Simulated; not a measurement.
Single-point calculation of Si2O3 (part 1 of 2)

The run: single-point calculation of Si2O3 (slab, 5 atoms in the cell). Method and program: DFT PBE+D3(BJ), scalar-relativistic, plane waves, PAW, PAW set soft_1, spin-polarised.

Figures and captions count atoms from 1; the log counts them from 0 in places.

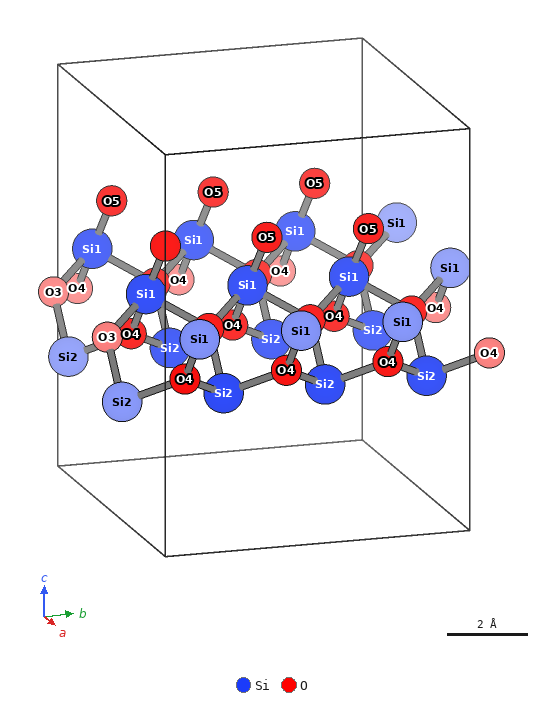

**Figure 1.** The structure as given in the input (ball-and-stick view of the 2 × 3 repeat of the cell, with the vacuum cut short, seen slightly off an axis; neighbours outside the cell are drawn fainter; atoms are numbered from 1 in the order of the input). An atom can appear more than once, as a periodic image. Near neighbours in the periodic cell (some may lie outside the picture): Si has 4 O at 1.52 to 1.83 Å; Si has 3 O at 1.83 Å; O has 3 Si at 1.83 Å; O has 1 Si at 1.52 Å.

## The input
```yaml
crystal:
  lattice:
    - [4.4348229101, 0.0, 0.0]
    - [0.0, 2.6747402367, 0.0]
    - [0.0, 0.0, 19.1071906016]
  atoms:
    - { symbol: Si, position: [0.167983186, 0.25, 0.3196278683] }
    - { symbol: Si, position: [0.667983186, 0.75, 0.2093452713] }
    - { symbol: O, position: [0.392016814, 0.75, 0.280579773] }
    - { symbol: O, position: [0.892016814, 0.25, 0.2483933666] }
    - { symbol: O, position: [0.292983186, 0.375, 0.3913286237], spin: 2.0 }
basis:
  ecutwfc: 420
kpoints:
  mp_grid: { grid: [6, 10, 1] }
hamiltonian:
  xc: pbe
  pseudopotentials: { kind: paw, paw: { folder: soft_1 } }
  dispersion: d3bj
scf:
  occupations: { method: gaussian, width: 0.05 }
output:
  forces: true
  eigenvalues: true
  populations: true
  write_density: true
  write_potential: true
  elf: true
  volumetric_format: npy
magnetization:
  spin_polarized: true
efield:
  axis: 3
  dipole_correction: true
  ramp_width: 0.04
```

Run on 1 thread of Arm Neoverse N1, 98 GiB of memory available, shared host.

Command:
```bash
dft run input.yaml --threads 1 --pin off --max-ram 3072MiB --backend cpu --events-out ev --progress --plain --runs-dir out
```

## Output
```
Engine: dft, aarch64-unknown-linux-gnu
Pseudopotentials: kind: paw
Pseudopotential: Si, paw, valence charge 4, recommended cutoff 420 eV (normal), [file]
Pseudopotential: O, paw, valence charge 6, recommended cutoff 420 eV (normal), [file]
Functional definition: PBE
  parameter kappa = 0.804
  parameter beta = 0.06672455060314922
  exchange = pbe_x(kappa = kappa, mu = beta*pi^2/3)
  correlation = pbe_c(beta = beta)
Crystal: 5 atoms, lattice volume = 226.649 Å³
Basis set: ecut = 420 eV, 4485 PW (Γ), exchange–correlation on 60×36×256 points (8 copies of the dense FFT grid, shifted against one another)
Bands: 19, of which v1, the nominal top of the filled ones, is band 13 counted from 1 (12 counted from 0)
Symmetry: 1 space group operations
k-points: 32 of 60 (time reversal used)
Non-local potential: Si, projectors of the file, l = 0: 2, l = 1: 2, l = 2: 1
Non-local potential: O, projectors of the file, l = 0: 2, l = 1: 2, l = 2: 1
PAW form: soft (Blöchl's): semilocal exchange-correlation on the pseudo side does not see the compensation charge
PAW one-centre angular grid: Si, 110 points (default); XC on 64 Gauss nodes
PAW one-centre angular grid: O, 110 points (default); XC on 64 Gauss nodes
Initial density: superposition of atomic densities (neutral atoms: chi_scale 0, normalization atom)
Starting moments: Σ|m| = 2 μB on 1 of 5 sites
Initial wavefunctions: pseudopotential atomic-orbital guess
Functional: x = pbe(κ = 0.804, μ = 0.2195149727645171), c = pbe(β = 0.06672455060314922)
SCF iter   1: F=—  HF=-2977.472069 eV  |F-HF|=—  |Δ(HF+E_count)|=         —  Δρ=7.16e-2 (↑3.34e-2 ↓7.16e-2)  dr2=1.93e1  dr2_m=2.81e0  M=0.040 μB ∫|m|=0.375 μB  β_m=0.30  ethr=3.10e-3  p=-0.000 e·Å  D=-3.10e-6 V/Å  ΔV_dip=0.00 eV  dr2_dipole=9.24e-1  V_vac-E_F(+/−)=6.41/6.41 eV  ⟨swp⟩=10.0  Hψ=9468  notcnv=0
efield: sawtooth ramp at fractional position 0.7803 (placed from the atoms, in the widest stretch of the axis that holds none; the zero of the levels goes with the place), width 0.0400; the density the first Hamiltonian is built on has a dipole p = -0.000 e·Å; the dipole correction subtracts the counter field D = -3.10e-6 V/Å, which shifts the + side's vacuum level by +0.00 eV against the − side's; the planar-averaged density in the ramp window peaks in size at 1.4e-6 e/Å³
preconditioner: auto → LDOS  [metal: Δε(μ)=0.009 eV  Ē_g=12.096 eV  σ=0.050 eV  W_gap=0.11  n_scr=24 (ndim 8)  ℏωp=11.0 eV  f_vac=0.648  D(μ)=1.76/eV (n_scr^D=6)]
spin=Collinear: LDOS preconditioning applied to the charge; magnetization (m = ρ↑ − ρ↓) channel mixes plain (no charge-response kernel on spin).
SCF iter   2: F=—  HF=-2974.924959 eV  |F-HF|=—  |Δ(HF+E_count)|=    2.55e0  Δρ=4.47e-2 (↑2.21e-2 ↓4.47e-2)  dr2=7.65e0  dr2_m=1.34e0  M=0.000 μB ∫|m|=0.374 μB  β_m=0.30  ethr=3.10e-3  p=-0.062 e·Å  D=-4.96e-2 V/Å  ΔV_dip=0.95 eV  dr2_dipole=5.04e-1  V_vac-E_F(+/−)=7.07/6.12 eV  ⟨swp⟩=3.2  Hψ=3156  notcnv=0  defer=112  κ⁻¹=1.0e0(r=1)
preconditioner: auto → Resta (q_TF=auto, 1.902 Å⁻¹)  ε∞=1.9  [insulator: Δε(μ)=0.295 eV  Ē_g=11.357 eV  σ=0.050 eV  W_gap=1.00  n_scr=24 (ndim 8)  ℏωp=11.0 eV  f_vac=0.655  D(μ)=0.00/eV (n_scr^D=0)  ε∞_Penn≈1.9  vacuum switching on, ρ_ref=9.4e-3 e/Å³]
spin=Collinear: Resta preconditioning applied to the charge; magnetization (m = ρ↑ − ρ↓) channel mixes plain (no charge-response kernel on spin).
SCF iter   3: F=—  HF=-2973.616590 eV  |F-HF|=—  |Δ(HF+E_count)|=    1.31e0  Δρ=2.62e-2 (↑2.62e-2 ↓1.22e-2)  dr2=2.72e0  dr2_m=3.83e-1  M=0.197 μB ∫|m|=0.578 μB  β_m=0.30  ethr=3.10e-3  p=-0.248 e·Å  D=-1.98e-1 V/Å  ΔV_dip=3.78 eV  dr2_dipole=2.60e-1  V_vac-E_F(+/−)=8.06/4.28 eV  ⟨swp⟩=5.0  Hψ=3879  notcnv=0  defer=106  κ⁻¹=2.8e-2(r=2)
SCF iter   4: F=—  HF=-2973.498333 eV  |F-HF|=—  |Δ(HF+E_count)|=   1.18e-1  Δρ=1.73e-2 (↑1.49e-2 ↓1.73e-2)  dr2=5.20e-1  dr2_m=4.28e-1  M=0.000 μB ∫|m|=0.343 μB  β_m=0.30  ethr=3.10e-3  p=-0.181 e·Å  D=-1.44e-1 V/Å  ΔV_dip=2.76 eV  dr2_dipole=5.71e-2  V_vac-E_F(+/−)=7.80/5.04 eV  ⟨swp⟩=2.9  Hψ=2239  notcnv=0  defer=103  κ⁻¹=5.8e-3(r=3)
SCF iter   5: F=—  HF=-2973.558194 eV  |F-HF|=—  |Δ(HF+E_count)|=   5.99e-2  Δρ=1.52e-2 (↑7.19e-3 ↓1.52e-2)  dr2=4.08e-1  dr2_m=2.39e-1  M=0.000 μB ∫|m|=0.279 μB  β_m=0.30  ethr=2.00e-3  p=-0.219 e·Å  D=-1.75e-1 V/Å  ΔV_dip=3.34 eV  dr2_dipole=3.75e-2  V_vac-E_F(+/−)=8.04/4.69 eV  ⟨swp⟩=2.8  Hψ=2431  notcnv=0  defer=108  κ⁻¹=5.5e-4(r=4)
SCF iter   6: F=—  HF=-2973.567824 eV  |F-HF|=—  |Δ(HF+E_count)|=   9.63e-3  Δρ=1.06e-2 (↑6.03e-3 ↓1.06e-2)  dr2=1.58e-1  dr2_m=1.34e-1  M=0.000 μB ∫|m|=0.241 μB  β_m=0.30  ethr=1.57e-3  p=-0.230 e·Å  D=-1.83e-1 V/Å  ΔV_dip=3.50 eV  dr2_dipole=1.81e-2  V_vac-E_F(+/−)=8.13/4.62 eV  ⟨swp⟩=1.5  Hψ=1165  notcnv=0  defer=108  κ⁻¹=3.1e-4(r=5)
SCF iter   7: F=—  HF=-2973.579382 eV  |F-HF|=—  |Δ(HF+E_count)|=   1.16e-2  Δρ=6.52e-3 (↑6.52e-3 ↓5.77e-3)  dr2=5.42e-3  dr2_m=7.72e-2  M=0.002 μB ∫|m|=0.212 μB  β_m=0.30  ethr=6.09e-4  p=-0.253 e·Å  D=-2.02e-1 V/Å  ΔV_dip=3.86 eV  dr2_dipole=1.76e-4  V_vac-E_F(+/−)=8.28/4.42 eV  ⟨swp⟩=2.6  Hψ=1800  notcnv=0  defer=108  κ⁻¹=7.6e-6(r=6)
SCF iter   8: F=—  HF=-2973.595885 eV  |F-HF|=—  |Δ(HF+E_count)|=   1.65e-2  Δρ=5.37e-3 (↑4.23e-3 ↓5.37e-3)  dr2=5.20e-3  dr2_m=4.75e-2  M=0.000 μB ∫|m|=0.178 μB  β_m=0.30  ethr=2.08e-5  p=-0.260 e·Å  D=-2.08e-1 V/Å  ΔV_dip=3.97 eV  dr2_dipole=1.42e-4  V_vac-E_F(+/−)=8.40/4.44 eV  ⟨swp⟩=3.1  Hψ=2847  notcnv=0  defer=106
Mixer restart at iter 8: flushing history
spin-set hold released at iteration 8 (site moments contracting): the magnetisation degrees of freedom join the quasi-Newton model from the next iteration; the mixer history was flushed
SCF iter   9: F=—  HF=-2973.604157 eV  |F-HF|=—  |Δ(HF+E_count)|=   8.27e-3  Δρ=4.01e-3 (↑4.01e-3 ↓3.50e-3)  dr2=1.57e-3  dr2_m=2.91e-2  M=0.001 μB ∫|m|=0.153 μB  β_m=0.30  ethr=2.00e-5  p=-0.263 e·Å  D=-2.10e-1 V/Å  ΔV_dip=4.01 eV  dr2_dipole=2.20e-4  V_vac-E_F(+/−)=8.43/4.42 eV  ⟨swp⟩=1.6  Hψ=1521  notcnv=0  defer=106  κ⁻¹=1.0e0(r=1)
density mixer auto → broyden: gapped, with many states about μ (density of states about μ 0.35 of a free-electron gas's, 24 screened modes)
SCF iter  10: F=—  HF=-2973.611511 eV  |F-HF|=—  |Δ(HF+E_count)|=   7.35e-3  Δρ=3.10e-3 (↑2.38e-3 ↓3.10e-3)  dr2=2.41e-3  dr2_m=1.56e-2  M=0.000 μB ∫|m|=0.119 μB  β_m=0.30  ethr=6.04e-6  p=-0.258 e·Å  D=-2.06e-1 V/Å  ΔV_dip=3.93 eV  dr2_dipole=3.06e-4  V_vac-E_F(+/−)=8.44/4.51 eV  ⟨swp⟩=2.5  Hψ=1858  notcnv=0  defer=106  κ⁻¹=2.8e-1(r=2)
SCF iter  11: F=—  HF=-2973.619438 eV  |F-HF|=—  |Δ(HF+E_count)|=   7.93e-3  Δρ=6.10e-4 (↑6.10e-4 ↓5.27e-4)  dr2=1.29e-4  dr2_m=6.47e-4  M=0.000 μB ∫|m|=0.046 μB  β_m=0.30  ethr=6.04e-6  p=-0.260 e·Å  D=-2.08e-1 V/Å  ΔV_dip=3.97 eV  dr2_dipole=4.64e-6  V_vac-E_F(+/−)=8.50/4.53 eV  ⟨swp⟩=3.0  Hψ=2263  notcnv=0  defer=106  κ⁻¹=1.0e-2(r=3)
SCF iter  12: F=—  HF=-2973.620139 eV  |F-HF|=—  |Δ(HF+E_count)|=   7.01e-4  Δρ=3.46e-4 (↑3.14e-4 ↓3.46e-4)  dr2=1.85e-5  dr2_m=2.20e-4  M=0.000 μB ∫|m|=0.028 μB  β_m=0.30  ethr=4.97e-7  p=-0.261 e·Å  D=-2.09e-1 V/Å  ΔV_dip=3.98 eV  dr2_dipole=7.89e-15  V_vac-E_F(+/−)=8.52/4.53 eV  ⟨swp⟩=3.1  Hψ=2787  notcnv=0  defer=107  κ⁻¹=8.2e-4(r=4)
SCF iter  13: F=—  HF=-2973.620627 eV  |F-HF|=—  |Δ(HF+E_count)|=   4.88e-4  Δρ=1.36e-4 (↑1.36e-4 ↓1.21e-4)  dr2=4.14e-6  dr2_m=3.35e-5  M=0.000 μB ∫|m|=0.012 μB  β_m=0.30  ethr=7.13e-8  p=-0.261 e·Å  D=-2.09e-1 V/Å  ΔV_dip=3.98 eV  dr2_dipole=2.78e-7  V_vac-E_F(+/−)=8.52/4.53 eV  ⟨swp⟩=3.5  Hψ=2802  notcnv=0  defer=107  κ⁻¹=1.9e-4(r=5)
SCF iter  14: F=—  HF=-2973.620718 eV  |F-HF|=—  |Δ(HF+E_count)|=   9.04e-5  Δρ=5.84e-5 (↑5.84e-5 ↓4.98e-5)  dr2=1.46e-6  dr2_m=5.54e-6  M=0.000 μB ∫|m|=0.004 μB  β_m=0.34  ethr=1.59e-8  p=-0.261 e·Å  D=-2.08e-1 V/Å  ΔV_dip=3.98 eV  dr2_dipole=2.66e-9  V_vac-E_F(+/−)=8.52/4.54 eV  ⟨swp⟩=3.6  Hψ=2805  notcnv=0  defer=107  κ⁻¹=2.8e-5(r=6)
SCF iter  15: F=—  HF=-2973.620729 eV  |F-HF|=—  |Δ(HF+E_count)|=   1.16e-5  Δρ=2.56e-5 (↑2.56e-5 ↓2.01e-5)  dr2=5.74e-7  dr2_m=1.02e-6  M=0.000 μB ∫|m|=0.002 μB  β_m=0.30  ethr=5.62e-9  p=-0.261 e·Å  D=-2.08e-1 V/Å  ΔV_dip=3.98 eV  dr2_dipole=4.24e-10  V_vac-E_F(+/−)=8.52/4.54 eV  ⟨swp⟩=3.3  Hψ=2350  notcnv=0  defer=107  κ⁻¹=6.9e-6(r=7)
SCF iter  16: F=—  HF=-2973.620731 eV  |F-HF|=—  |Δ(HF+E_count)|=   1.99e-6  Δρ=9.36e-6 (↑8.95e-6 ↓9.36e-6)  dr2=6.71e-8  dr2_m=1.47e-7  M=-0.000 μB ∫|m|=0.000 μB  β_m=0.30  ethr=3.85e-10  p=-0.261 e·Å  D=-2.09e-1 V/Å  ΔV_dip=3.98 eV  dr2_dipole=6.10e-10  V_vac-E_F(+/−)=8.52/4.54 eV  ⟨swp⟩=21.7  Hψ=14688  notcnv=0  κ⁻¹=1.7e-6(r=8)
SCF iter  17: F=—  HF=-2973.620731 eV  |F-HF|=—  |Δ(HF+E_count)|=   2.52e-7  Δρ=3.74e-6 (↑3.74e-6 ↓3.28e-6)  dr2=1.31e-8  dr2_m=2.26e-8  M=0.000 μB ∫|m|=0.000 μB  β_m=0.30  ethr=2.58e-10  p=-0.261 e·Å  D=-2.08e-1 V/Å  ΔV_dip=3.98 eV  dr2_dipole=1.45e-10  V_vac-E_F(+/−)=8.52/4.54 eV  ⟨swp⟩=14.2  Hψ=10087  notcnv=0  κ⁻¹=6.8e-7(r=8)
SCF iter  18: F=—  HF=-2973.620731 eV  |F-HF|=—  |Δ(HF+E_count)|=   2.15e-8  Δρ=1.91e-6 (↑1.91e-6 ↓1.91e-6)  dr2=1.11e-9  dr2_m=7.17e-9  M=-0.000 μB ∫|m|=0.000 μB  β_m=0.30  ethr=5.05e-11  p=-0.261 e·Å  D=-2.08e-1 V/Å  ΔV_dip=3.98 eV  dr2_dipole=3.43e-11  V_vac-E_F(+/−)=8.52/4.54 eV  ⟨swp⟩=11.1  Hψ=9076  notcnv=0  κ⁻¹=1.1e-7(r=8)
SCF iter  19: F=—  HF=-2973.620731 eV  |F-HF|=—  |Δ(HF+E_count)|=   1.23e-8  Δρ=1.03e-6 (↑9.48e-7 ↓1.03e-6)  dr2=1.39e-10  dr2_m=1.99e-9  M=-0.000 μB ∫|m|=0.000 μB  β_m=0.30  ethr=4.25e-12  p=-0.261 e·Å  D=-2.08e-1 V/Å  ΔV_dip=3.98 eV  dr2_dipole=2.14e-12  V_vac-E_F(+/−)=8.52/4.54 eV  ⟨swp⟩=10.9  Hψ=8264  notcnv=0  κ⁻¹=2.5e-6(r=8)
SCF iter  20: F=—  HF=-2973.620731 eV  |F-HF|=—  |Δ(HF+E_count)|=   3.66e-9  Δρ=4.88e-7 (↑3.96e-7 ↓4.88e-7)  dr2=1.38e-10  dr2_m=3.63e-10  M=-0.000 μB ∫|m|=0.000 μB  β_m=0.30  ethr=1.00e-12  p=-0.261 e·Å  D=-2.08e-1 V/Å  ΔV_dip=3.98 eV  dr2_dipole=4.87e-12  V_vac-E_F(+/−)=8.52/4.54 eV  ⟨swp⟩=9.7  Hψ=7895  notcnv=0  κ⁻¹=8.6e-7(r=8)
SCF iter  21: F=—  HF=-2973.620731 eV  |F-HF|=—  |Δ(HF+E_count)|=  4.89e-10  Δρ=2.50e-7 (↑2.50e-7 ↓2.32e-7)  dr2=1.81e-11  dr2_m=1.14e-10  M=-0.000 μB ∫|m|=0.000 μB  β_m=0.30  ethr=1.00e-12  p=-0.261 e·Å  D=-2.08e-1 V/Å  ΔV_dip=3.98 eV  dr2_dipole=5.42e-13  V_vac-E_F(+/−)=8.52/4.54 eV  ⟨swp⟩=8.4  Hψ=6618  notcnv=0  κ⁻¹=2.3e-6(r=8)
SCF iter  22: F=—  HF=-2973.620731 eV  |F-HF|=—  |Δ(HF+E_count)|=  1.06e-10  Δρ=1.47e-7 (↑1.43e-7 ↓1.47e-7)  dr2=4.29e-12  dr2_m=4.24e-11  M=0.000 μB ∫|m|=0.000 μB  β_m=0.30  ethr=1.00e-12  p=-0.261 e·Å  D=-2.08e-1 V/Å  ΔV_dip=3.98 eV  dr2_dipole=2.29e-14  V_vac-E_F(+/−)=8.52/4.54 eV  ⟨swp⟩=8.0  Hψ=6201  notcnv=0  κ⁻¹=3.0e-6(r=8)
SCF iter  23: F=-2973.620731 eV  HF=-2973.620731 eV  |F-HF|=2.27e-12  |Δ(HF+E_count)|=  4.37e-11  Δρ=5.49e-8 (↑5.41e-8 ↓5.49e-8)  dr2=8.98e-13  dr2_m=5.81e-12  M=0.000 μB ∫|m|=0.000 μB  ethr=1.00e-12  p=-0.261 e·Å  D=-2.08e-1 V/Å  ΔV_dip=3.98 eV  dr2_dipole=1.10e-15  V_vac-E_F(+/−)=8.52/4.54 eV  ⟨swp⟩=7.7  Hψ=5934  notcnv=0
SCF 1 converged in 23 iterations: F = -2973.620731 eV  dr2 = 8.98e-13
  greatest PAW one-centre occupation: 0.885 electrons in one spin orbital (limit 2), on the O atom at site 4 (counted from 0), in its partial waves of l = 0
```

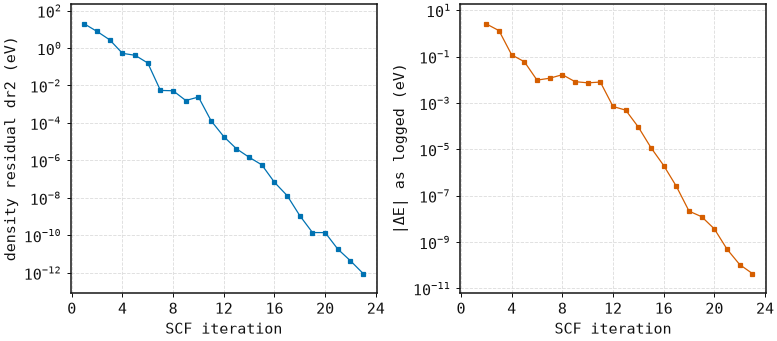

**Figure 2.** Convergence of the self-consistent field: density residual dr2 and size of the energy change against the SCF iteration. The residual falls almost steadily, with no more than small rises.

Timing: the PBE+D3(BJ) single point behind this (5 atoms in its input) needed 2.4 min of wall time on one thread of Arm Neoverse N1. The machine was shared with other jobs. The program was a development build.
